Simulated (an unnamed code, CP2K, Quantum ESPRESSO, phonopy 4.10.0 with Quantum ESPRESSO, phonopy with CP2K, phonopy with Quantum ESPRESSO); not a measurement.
# KBe3 (Fm-3m): zone-centre modes from displaced atoms, part 2 of 3

Aim: the zone-centre modes of KBe3 (Fm-3m) from the forces on displaced atoms, in more than one program.

unnamed code; DFT PBE, scalar-relativistic, plane waves, PAW (first level; the others are named where they enter).

So far. Step 4 (Relaxation): Little changed from the start: no atom moved by 0.005 Å and no cell edge by 0.1 %. Step 5 (Tight relaxation): The pressure is down to 0.009 GPa, small enough for phonons.

The structure was built from a prototype and need not be the compound's stable phase.

**6. Linear response in the unnamed code**

Linear response needs no supercell and no finite shift, so it serves as the reference.

File input.yaml:

```yaml
crystal:
  lattice:
    - [-3.2166672739, 0.0, 3.2166672739]
    - [0.0, 3.2166672739, 3.2166672739]
    - [-3.2166672739, 3.2166672739, 0.0]
  atoms:
    - { symbol: K, position: [0.0, 0.0, 0.0] }
    - { symbol: Be, position: [0.5, 0.5, 0.5] }
    - { symbol: Be, position: [0.75, 0.75, 0.75] }
    - { symbol: Be, position: [0.25, 0.25, 0.25] }
kpoints:
  mp_grid: { grid: [10, 10, 10] }
hamiltonian:
  xc: pbe
scf:
  occupations: { method: fermi_dirac, width: 0.1 }
output:
  eigenvalues: true
phonons:
  method: dfpt
```

Started as:

```
$ dft run input.yaml --threads 2 --pin off --max-ram 5120MiB --backend cpu --events-out ev --progress --plain --runs-dir out
```

Numbers of over 12 decimals in the logs are rounded to 6 here.

What it wrote:

```text
zone centre: on kpoints.mp_grid the ground state, and the responses unless they are solved on pairs of k-points, stand on 102 of the mesh's 1000 k-points, reduced under 8 symmetry operations, with k and −k counted as one. Each operation leaves every solved displacement unchanged or reverses it
[...]
Crystal: 4 atoms, lattice volume = 66.565 Å³
Basis set: ecut = 420 eV, 1291 PW (Γ), exchange–correlation on 64×64×64 points (8 copies of the dense FFT grid, shifted against one another)
Bands: 12, of which v1, the nominal top of the filled ones, is band 8 counted from 1 (7 counted from 0)
Symmetry: 48 space group operations
k-points: 102 of 1000 (irreducible under 8 space group operations, time reversal used)
[...]
SCF iter   1: F=—  HF=-1810.656380 eV  |F-HF|=—  |Δ(HF+E_count)|=         —  Δρ=1.60e-3  dr2=2.36e-3  ethr=1.77e-3  ⟨swp⟩=6.2  Hψ=7704  notcnv=0
[...]
SCF iter   8: F=-1810.654324 eV  HF=-1810.654324 eV  |F-HF|=2.27e-12  |Δ(HF+E_count)|=  6.09e-11  Δρ=1.08e-7  dr2=7.83e-12  ethr=1.00e-12  ⟨swp⟩=3.9  Hψ=5521  notcnv=0
SCF 1 converged in 8 iterations: F = -1810.654324 eV  dr2 = 7.83e-12
[...]
DFPT response loops at Γ: preconditioner auto → Kerker (q_TF=auto, 2.128 Å⁻¹) (partly filled bands, converged f_vac=0.000); β = 1.00, the filter's whole step (`scf.mixing.beta` (0.50) is not read by the response loops under this deck's `scf.mixing.preconditioner`; to damp them name `kerker` or `kerker_dos`, under which they read `scf.mixing.beta`, and type it under 1.00, their step now; both keys bind the ground state too); Broyden in place of MSR1
SCF converged after 8 iterations
Free energy (F): -1810.654324 eV
[...]
Internal energy: -1810.570063 eV  (E = F + TS)
E sigma→0 (E₀):  -1810.612194 eV
Entropy (-TS):   -0.084261 eV (-21.065 meV/atom)
Fermi energy:    4.649352 eV
[...]
--- Band table (eV; the first three rows and the last of 102) ---
  k-point 0: bands = [... 4 lower, -1.4229, 5.2670, 5.2670, 5.2670, 7.0510, 7.0510, 7.0510, 7.5062]
  k-point 1: bands = [... 4 lower, -1.3011, 4.7300, 5.2490, 5.2490, 6.9719, 6.9719, 7.1219, 7.9589]
  k-point 2: bands = [... 4 lower, -0.9509, 3.7916, 5.1485, 5.1485, 6.9406, 6.9406, 7.0462, 8.8776]
  k-point 101: bands = [... 4 lower, 1.3028, 2.0506, 3.6773, 4.3568, 4.3568, 8.1946, 9.7007, 9.7007]
--- Phonons (Γ-DFPT): 3 representative perturbations + reference, on 102 of 1000 k-points (Σ response iterations 9) ---
  k mesh reduced under 8 symmetry operations, with k and −k counted as one. Each operation leaves every solved displacement unchanged or reverses it
  ASR residual: 5.446e-5 → 0.000e0 eV/Å²; symmetrization residual: 5.743e-7 eV/Å²
  ASR residual per site (eV/Å²): 5.45e-5 4.58e-6 1.09e-6 1.09e-6
  Γ frequencies (cm⁻¹): -213.36 -213.36 -213.36 0.00 0.00 0.00 99.39 99.39 99.39 337.87 337.87 337.87
  non-analytic LO–TO correction: not included (Born effective charges unavailable; polar crystals: no LO–TO splitting at Γ)
```

Elapsed: 13 s, on 2 threads of Arm Neoverse V2, shared host; peak memory 0.56 GiB; 25 s of CPU time.

Worked out from the results:

* sum-rule residual before enforcement: 5.45e-5 eV/Å²
* highest optical zone-centre mode (no LO-TO term): 337.9 cm⁻¹
* lowest optical zone-centre mode: -213.4 cm⁻¹

No LO-TO term; unit eigenvectors of the mass-weighted matrix. The modes at Γ (shares of kinetic energy by element, %) (negative means imaginary):

```csv
mode,frequency (cm⁻¹),symmetry,K %,Be %
1,-213.4,T2g,0,100
2,-213.4,T2g,0,100
3,-213.4,T2g,0,100
4,0.0,T1u,59,41
5,0.0,T1u,59,41
6,0.0,T1u,59,41
7,99.4,T1u,1,99
8,99.4,T1u,1,99
9,99.4,T1u,1,99
10,337.9,T1u,39,61
11,337.9,T1u,39,61
12,337.9,T1u,39,61
```

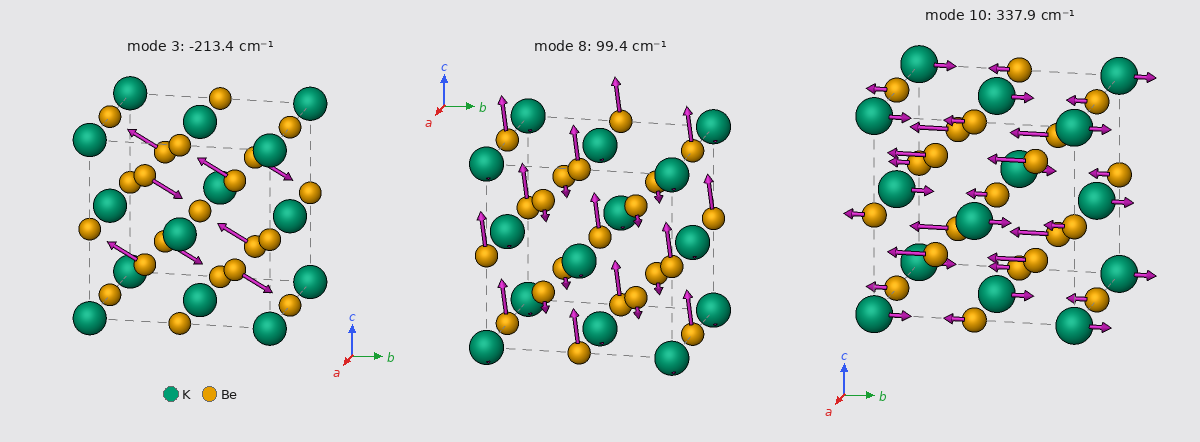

Displacement patterns of modes 3, 8 and 10 at Γ; arrows are exaggerated. Some periodic images of atoms are drawn too.

The lowest optical mode at Γ is imaginary, 213i cm⁻¹.

**7. The level's own cell, Quantum ESPRESSO PBE**

A level has its own equilibrium cell, which is sought here; levels that aren't relaxed below take the first one's cell. Plane waves with GBRV ultrasoft potentials: the basis doesn't move with the atoms and converges with the cutoff.

This step: DFT PBE, plane waves, GBRV ultrasoft pseudopotentials (Quantum ESPRESSO 7.5).

File relax.py:

```python
import os
import numpy as np
from ase.io import read, write
from ase.calculators.espresso import Espresso, EspressoProfile
from ase.constraints import FixSymmetry
from ase.optimize import BFGS
from ase.filters import FrechetCellFilter

def calculator(label):
    return Espresso(profile=EspressoProfile(command='mpirun -n 2 pw.x -nk 2', pseudo_dir=os.path.abspath('pseudo')), directory=label,
                    pseudopotentials={'K': 'K.upf', 'Be': 'Be.upf'}, kpts=(10, 10, 10),
                    input_data=dict(ecutwfc=45.0, ecutrho=270.0, occupations='smearing', smearing='fd', degauss=0.00735, conv_thr=1e-10,
                                    mixing_beta=0.7, electron_maxstep=200, tprnfor=True, tstress=True))

atoms = read('POSCAR')
atoms.set_constraint(FixSymmetry(atoms, symprec=1e-3))
atoms.calc = calculator('relax')
opt = BFGS(FrechetCellFilter(atoms), trajectory='relax.traj')
if not opt.run(fmax=0.002, steps=80):
    raise RuntimeError('relaxation not converged')
print('cell', atoms.cell.cellpar().round(4), 'volume per atom', round(atoms.get_volume() / len(atoms), 4))
```

File POSCAR:

```
K  Be
 1.0000000000000000
    -3.2166672739339877   -0.0000000000000000    3.2166672739339877
     0.0000000000000000    3.2166672739339877    3.2166672739339877
    -3.2166672739339877    3.2166672739339877   -0.0000000000000000
 K   Be 
   1   3
Direct
  0.0000000000000000 -0.0000000000000000  0.0000000000000000
  0.5000000000000000  0.5000000000000000  0.5000000000000000
  0.7500000000000000  0.7500000000000000  0.7500000000000000
  0.2500000000000000  0.2500000000000000  0.2500000000000000
```

Started as:

```
$ python relax.py
```

What it wrote:

```text
[clock times left out]
Step          Energy          fmax
BFGS:    0    -1922.922274        0.021987
BFGS:    1    -1922.922294        0.020989
BFGS:    2    -1922.922149        0.000441
cell [ 4.5412  4.5412  4.5412 60.     60.     60.    ] volume per atom 16.5552
```

Step by step:

```csv
step,energy less that of the first step (eV),volume (Å³)
1,0.0000,66.57
2,0.0000,66.55
3,0.0001,66.22
```

```
conventional cell, symmetrised  before  after  change
                         a (Å)   6.433  6.422  -0.2 %
                         b (Å)   6.433  6.422  -0.2 %
                         c (Å)   6.433  6.422  -0.2 %
              volume (Å³/atom)   16.64  16.56  -0.5 %
```

Final coordinates:

```
K Be
1.0
    -3.21111    0.00000    3.21111
     0.00000    3.21111    3.21111
    -3.21111    3.21111    0.00000
K Be
1 3
Cartesian
  0.0000 0.0000 0.0000
  -3.2111 3.2111 3.2111
  -4.8167 4.8167 4.8167
  -1.6056 1.6056 1.6056
```

Numbers from this step:

* volume per atom: 16.56 Å³

Its volume is 0.5 % below that of the first level.

**8. Forces on displaced atoms, Quantum ESPRESSO PBE (own cell)**

At the zone centre all cells move alike, so single atoms of the unit cell are moved, by 0.03 Å along the few directions that symmetry leaves unlike.

File forces.py:

```python
import os
import numpy as np
from ase.io import read, write
from ase.calculators.espresso import Espresso, EspressoProfile
from glob import glob

def calculator(label):
    return Espresso(profile=EspressoProfile(command='mpirun -n 2 pw.x -nk 2', pseudo_dir=os.path.abspath('pseudo')), directory=label,
                    pseudopotentials={'K': 'K.upf', 'Be': 'Be.upf'}, kpts=(10, 10, 10),
                    input_data=dict(ecutwfc=45.0, ecutrho=270.0, occupations='smearing', smearing='fd', degauss=0.00735, conv_thr=1e-10,
                                    mixing_beta=0.7, electron_maxstep=200, tprnfor=True, tstress=False))

forces = []
for name in sorted(glob('POSCAR-*')):
    atoms = read(name, format='vasp')
    atoms.calc = calculator(name.replace('POSCAR', 'disp'))
    forces.append(atoms.get_forces())
    print(name, 'energy', round(atoms.get_potential_energy(), 6), 'eV  largest force', round(float(abs(forces[-1]).max()), 5), 'eV/A', flush=True)
np.save('forces.npy', np.array(forces))
```

File POSCAR:

```
K  Be
 1.0000000000000000
    -3.2111079000000013    0.0000000000000000    3.2111079000000013
     0.0000000000000000    3.2111079000000000    3.2111079000000018
    -3.2111079000000013    3.2111078999999996    0.0000000000000000
 K   Be 
   1   3
Direct
 -0.0000000000000000  0.0000000000000000  0.0000000000000000
  0.5000000000000000  0.5000000000000001  0.5000000000000000
  0.7500000000000000  0.7500000000000001  0.7500000000000000
  0.2500000000000000  0.2500000000000001  0.2500000000000000
```

File displace.py:

```python
import phonopy
from phonopy.interface.calculator import read_crystal_structure, write_supercells_with_displacements

cell, info = read_crystal_structure('POSCAR', interface_mode='vasp')
ph = phonopy.Phonopy(cell, supercell_matrix=[1, 1, 1], primitive_matrix='P')
ph.generate_displacements(distance=0.03)
write_supercells_with_displacements('vasp', ph.supercell, ph.supercells_with_displacements)
ph.save('phonopy_disp.yaml')
print(len(ph.supercells_with_displacements), 'displaced supercells of', len(ph.supercell), 'atoms')
```

Started as:

```
$ python displace.py
$ python forces.py
```

What it wrote:

```text
POSCAR-001 energy -1922.919202 eV  largest force 0.13894 eV/A
POSCAR-002 energy -1922.921856 eV  largest force 0.03173 eV/A
POSCAR-003 energy -1922.922018 eV  largest force 0.0537 eV/A
```

Hardware: 2 MPI ranks.

The largest force components lie between 0.032 and 0.14 eV/Å.

**9. Force constants by phonopy, Quantum ESPRESSO PBE (own cell)**

Forces over shifts give the constants, symmetry fills in the rest, and the drift of the forces is removed so that the acoustic modes vanish at Γ.

File phonons.py:

```python
import numpy as np
import phonopy

ph = phonopy.load('phonopy_disp.yaml', produce_fc=False, is_nac=False)
f = np.load('forces.npy')
ph.forces = f - f.mean(axis=1, keepdims=True)
ph.produce_force_constants()
ph.symmetrize_force_constants()
ph.run_qpoints([[0, 0, 0]])
print('THz', np.round(ph.qpoints.frequencies[0], 3))
ph.set_irreps([0, 0, 0], degeneracy_tolerance=0.05)
ph.show_irreps()
```

Started as:

```
$ python phonons.py
```

What it wrote:

```text
THz [-6.39  -6.39  -6.39   0.     0.     0.     3.346  3.346  3.346 10.174
 10.174 10.174]

-------------------------------
  Irreducible representations
-------------------------------
q-point: [0. 0. 0.]
Point group: m-3m
Point group at q-point: m-3m

Original rotation matrices:

     1         2         3         4         5         6
 --------  --------  --------  --------  --------  --------
  1  0  0  -1  0  0   1  1  1  -1 -1 -1   0  1  0   0 -1  0
  0  1  0   0 -1  0   0  0 -1   0  0  1   1  0  0  -1  0  0
  0  0  1   0  0 -1  -1  0  0   1  0  0  -1 -1 -1   1  1  1

     7         8         9        10        11        12
 --------  --------  --------  --------  --------  --------
  0  0 -1   0  0  1   0  0  1   0  0 -1  -1  0  0   1  0  0
  1  1  1  -1 -1 -1  -1 -1 -1   1  1  1   0 -1  0   0  1  0
  0 -1  0   0  1  0   1  0  0  -1  0  0   1  1  1  -1 -1 -1

    13        14        15        16        17        18
 --------  --------  --------  --------  --------  --------
 -1 -1 -1   1  1  1   0 -1  0   0  1  0   0  0  1   0  0 -1
  0  0  1   0  0 -1  -1  0  0   1  0  0   0  1  0   0 -1  0
  0  1  0   0 -1  0   0  0 -1   0  0  1  -1 -1 -1   1  1  1

    19        20        21        22        23        24
 --------  --------  --------  --------  --------  --------
 -1  0  0   1  0  0  -1 -1 -1   1  1  1   0 -1  0   0  1  0
  0  0 -1   0  0  1   1  0  0  -1  0  0   1  1  1  -1 -1 -1
  0 -1  0   0  1  0   0  0  1   0  0 -1  -1  0  0   1  0  0

    25        26        27        28        29        30
 --------  --------  --------  --------  --------  --------
  1  0  0  -1  0  0   1  1  1  -1 -1 -1   0  1  0   0 -1  0
 -1 -1 -1   1  1  1   0 -1  0   0  1  0   0  0  1   0  0 -1
  0  1  0   0 -1  0   0  0 -1   0  0  1   1  0  0  -1  0  0

    31        32        33        34        35        36
 --------  --------  --------  --------  --------  --------
  0  0 -1   0  0  1  -1 -1 -1   1  1  1   0 -1  0   0  1  0
[...]
37        38        39        40        41        42
 --------  --------  --------  --------  --------  --------
[...]
43        44        45        46        47        48
 --------  --------  --------  --------  --------  --------
[...]
Transformation matrix:

-0.500  0.000 -0.500
 0.000  0.500  0.500
 0.500  0.500  0.000

Rotation matrices after transformation matrix:

     E         i        C4        S4       C4^2       sgh
 --------  --------  --------  --------  --------  --------
[...]
C4        S4       C4^2       sgh       C2        sgd
 --------  --------  --------  --------  --------  --------
[...]
C4^2       sgh       C2        sgd       C3        S6
 --------  --------  --------  --------  --------  --------
[...]
C2        sgd       C3        S6        C4        S4
 --------  --------  --------  --------  --------  --------
[...]
C3        S6        C2        sgd       C3        S6
 --------  --------  --------  --------  --------  --------
[...]
C4        S4        C3        S6        C4        S4
 --------  --------  --------  --------  --------  --------
[...]
0  1  0   0 -1  0   0  0  1   0  0 -1   0  0  1   0  0 -1
  1  0  0  -1  0  0   1  0  0  -1  0  0   0 -1  0   0  1  0

    C3        S6        C2        sgd       C3        S6
 --------  --------  --------  --------  --------  --------
  0 -1  0   0  1  0  -1  0  0   1  0  0   0 -1  0   0  1  0
  0  0  1   0  0 -1   0  0  1   0  0 -1   0  0 -1   0  0  1
 -1  0  0   1  0  0   0  1  0   0 -1  0   1  0  0  -1  0  0

    C2        sgd       C3        S6        C4        S4
 --------  --------  --------  --------  --------  --------
 -1  0  0   1  0  0   0  1  0   0 -1  0   1  0  0  -1  0  0
  0  0 -1   0  0  1   0  0 -1   0  0  1   0  0 -1   0  0  1
  0 -1  0   0  1  0  -1  0  0   1  0  0   0  1  0   0 -1  0

Character table:

  1 (  -6.390): T2g
    ( 3,   0.0) ( 3,   0.0) ( 1, 180.0) ( 1, 180.0) ( 1, 180.0) ( 1, 180.0)
    ( 1, 180.0) ( 1, 180.0) ( 1, 180.0) ( 1, 180.0) ( 1,   0.0) ( 1,   0.0)
    ( 1, 180.0) ( 1, 180.0) ( 1,   0.0) ( 1,   0.0) ( 0,   0.0) ( 0,   0.0)
    ( 1,   0.0) ( 1,   0.0) ( 0,   0.0) ( 0,   0.0) ( 1, 180.0) ( 1, 180.0)
    ( 0,   0.0) ( 0,   0.0) ( 1,   0.0) ( 1,   0.0) ( 0,   0.0) ( 0,   0.0)
    ( 1, 180.0) ( 1, 180.0) ( 0,   0.0) ( 0,   0.0) ( 1, 180.0) ( 1, 180.0)
    ( 0,   0.0) ( 0,   0.0) ( 1,   0.0) ( 1,   0.0) ( 0,   0.0) ( 0,   0.0)
    ( 1,   0.0) ( 1,   0.0) ( 0,   0.0) ( 0,   0.0) ( 1, 180.0) ( 1, 180.0)

  4 (  -0.000): T1u
    ( 3,   0.0) ( 3, 180.0) ( 1,   0.0) ( 1, 180.0) ( 1, 180.0) ( 1,   0.0)
    ( 1,   0.0) ( 1, 180.0) ( 1, 180.0) ( 1,   0.0) ( 1, 180.0) ( 1,   0.0)
    ( 1, 180.0) ( 1,   0.0) ( 1, 180.0) ( 1,   0.0) ( 0,   0.0) ( 0,   0.0)
    ( 1, 180.0) ( 1,   0.0) ( 0,   0.0) ( 0,   0.0) ( 1,   0.0) ( 1, 180.0)
    ( 0,   0.0) ( 0,   0.0) ( 1, 180.0) ( 1,   0.0) ( 0,   0.0) ( 0,   0.0)
    ( 1,   0.0) ( 1, 180.0) ( 0,   0.0) ( 0,   0.0) ( 1,   0.0) ( 1, 180.0)
    ( 0,   0.0) ( 0,   0.0) ( 1, 180.0) ( 1,   0.0) ( 0,   0.0) ( 0,   0.0)
    ( 1, 180.0) ( 1,   0.0) ( 0,   0.0) ( 0,   0.0) ( 1,   0.0) ( 1, 180.0)

  7 (   3.346): T1u
[...]
10 (  10.174): T1u
    ( 3,   0.0) ( 3, 180.0) ( 1,   0.0) ( 1, 180.0) ( 1, 180.0) ( 1,   0.0)
    ( 1,   0.0) ( 1, 180.0) ( 1, 180.0) ( 1,   0.0) ( 1, 180.0) ( 1,   0.0)
    ( 1, 180.0) ( 1,   0.0) ( 1, 180.0) ( 1,   0.0) ( 0,   0.0) ( 0,   0.0)
    ( 1, 180.0) ( 1,   0.0) ( 0,   0.0) ( 0,   0.0) ( 1,   0.0) ( 1, 180.0)
    ( 0,   0.0) ( 0,   0.0) ( 1, 180.0) ( 1,   0.0) ( 0,   0.0) ( 0,   0.0)
    ( 1,   0.0) ( 1, 180.0) ( 0,   0.0) ( 0,   0.0) ( 1,   0.0) ( 1, 180.0)
    ( 0,   0.0) ( 0,   0.0) ( 1, 180.0) ( 1,   0.0) ( 0,   0.0) ( 0,   0.0)
    ( 1, 180.0) ( 1,   0.0) ( 0,   0.0) ( 0,   0.0) ( 1,   0.0) ( 1, 180.0)
```

Numbers from this step:

| Property | Result |
| --- | --- |
| highest optical zone-centre mode (no LO-TO term) | 339.4 cm⁻¹ |
| lowest optical zone-centre mode | -213.1 cm⁻¹ |

No LO-TO term; unit eigenvectors of the mass-weighted matrix. Modes at Γ, with each element's share of the kinetic energy (negative means imaginary):

```
mode  frequency (cm⁻¹)  symmetry  K %  Be %
   1            -213.1       T2g    0   100
   2            -213.1       T2g    0   100
   3            -213.1       T2g    0   100
   4               0.0       T1u   59    41
   5               0.0       T1u   59    41
   6               0.0       T1u   59    41
   7             111.6       T1u    1    99
   8             111.6       T1u    1    99
   9             111.6       T1u    1    99
  10             339.4       T1u   39    61
  11             339.4       T1u   39    61
  12             339.4       T1u   39    61
```

The highest optical mode goes from 337.9 cm⁻¹ in the first level to 339.4 cm⁻¹, in a cell 0.5 % smaller.

**10. The two compared: unnamed-code PBE and Quantum ESPRESSO PBE GBRV ultrasoft 45 (own cell)**

Both runs label their modes, so like is set beside like.

Worked out from the results:

* root-mean-square difference: 7.1 cm⁻¹
* largest difference: 12.2 cm⁻¹

Optical modes, paired by symmetry label. Frequencies side by side, by row:

```
q (reciprocal lattice)  mode  unnamed PBE (cm⁻¹)  Quantum ESPRESSO PBE GBRV ultrasoft 45 (own cell) (cm⁻¹)
                 0 0 0     1             -213.4                                                    -213.1
                 0 0 0     2             -213.4                                                    -213.1
                 0 0 0     3             -213.4                                                    -213.1
                 0 0 0     7               99.4                                                     111.6
                 0 0 0     8               99.4                                                     111.6
                 0 0 0     9               99.4                                                     111.6
                 0 0 0    10              337.9                                                     339.4
                 0 0 0    11              337.9                                                     339.4
                 0 0 0    12              337.9                                                     339.4
```

The largest difference on the solved modes is 12.2 cm⁻¹, 3.6 % of the first level's highest frequency, on a mode that goes from 99 to 112 cm⁻¹.

**11. Displaced cells, CP2K GFN1-xTB**

Extended tight binding keeps a minimal basis and fitted matrix elements, to save cost against DFT; its parameters were fitted to molecules.

This step: GFN1-xTB tight binding, periodic (CP2K 2026.2).

File forces.py:

```python
import os
import numpy as np
from ase.io import read, write
from ase.calculators.cp2k import CP2K
from glob import glob

INP = '''&FORCE_EVAL
 &DFT
  &QS
   METHOD xTB
   EPS_DEFAULT 1E-12
   &XTB
    GFN_TYPE 1
    DO_EWALD T
    CHECK_ATOMIC_CHARGES F
   &END
  &END
  &POISSON
   &EWALD
    EWALD_TYPE SPME
    ALPHA 1.0
    GMAX 75
   &END
  &END
  &KPOINTS
   SCHEME MONKHORST-PACK 10 10 10
   GAMMA_CENTERED T
  &END
  &SCF
   EPS_SCF 1E-6
   SCF_GUESS ATOMIC
   ADDED_MOS 8
   &DIAGONALIZATION
   &END
   &MIXING
    METHOD BROYDEN_MIXING
    ALPHA 0.2
    NBUFFER 10
   &END
   &SMEAR
    METHOD FERMI_DIRAC
    ELECTRONIC_TEMPERATURE 1160
   &END
  &END
 &END
&END'''

def calculator(label):
    return CP2K(command='mpirun -n 2 cp2k.psmp -s', label=label, xc=None, basis_set=None, basis_set_file=None, potential_file=None,
                pseudo_potential=None, cutoff=None, max_scf=200, poisson_solver=None, stress_tensor=False, print_level='MEDIUM', inp=INP)

forces = []
for name in sorted(glob('POSCAR-*')):
    atoms = read(name, format='vasp')
    atoms.calc = calculator(name.replace('POSCAR', 'disp'))
    forces.append(atoms.get_forces())
    print(name, 'energy', round(atoms.get_potential_energy(), 6), 'eV  largest force', round(float(abs(forces[-1]).max()), 5), 'eV/A', flush=True)
    atoms.calc.close()
np.save('forces.npy', np.array(forces))
```

File POSCAR:

```
K  Be
 1.0000000000000000
    -3.2166672739339877   -0.0000000000000000    3.2166672739339877
     0.0000000000000000    3.2166672739339877    3.2166672739339877
    -3.2166672739339877    3.2166672739339877   -0.0000000000000000
 K   Be 
   1   3
Direct
  0.0000000000000000 -0.0000000000000000  0.0000000000000000
  0.5000000000000000  0.5000000000000000  0.5000000000000000
  0.7500000000000000  0.7500000000000000  0.7500000000000000
  0.2500000000000000  0.2500000000000000  0.2500000000000000
```

displace.py is that of step 8.

Started as:

```
$ python displace.py
$ python forces.py
```

What it wrote:

```text
POSCAR-001 energy -70.585063 eV  largest force 0.09379 eV/A
POSCAR-002 energy -70.587435 eV  largest force 0.01815 eV/A
POSCAR-003 energy -70.586672 eV  largest force 0.04601 eV/A
```

The largest force components lie between 0.018 and 0.094 eV/Å.

[end of part 2 of 3]

[Host names and launcher messages were left out of these logs when they were recorded.]

[Logs are printed without paths, hosts, clocks, repeated set-up lines and the standing remarks that a program may print on its own settings, such as how far it seeks lower states.]

[Hosts, paths, dates, database ids (printed as entryN), source tags and the programs' standing remarks are cut or masked in the printed files.]
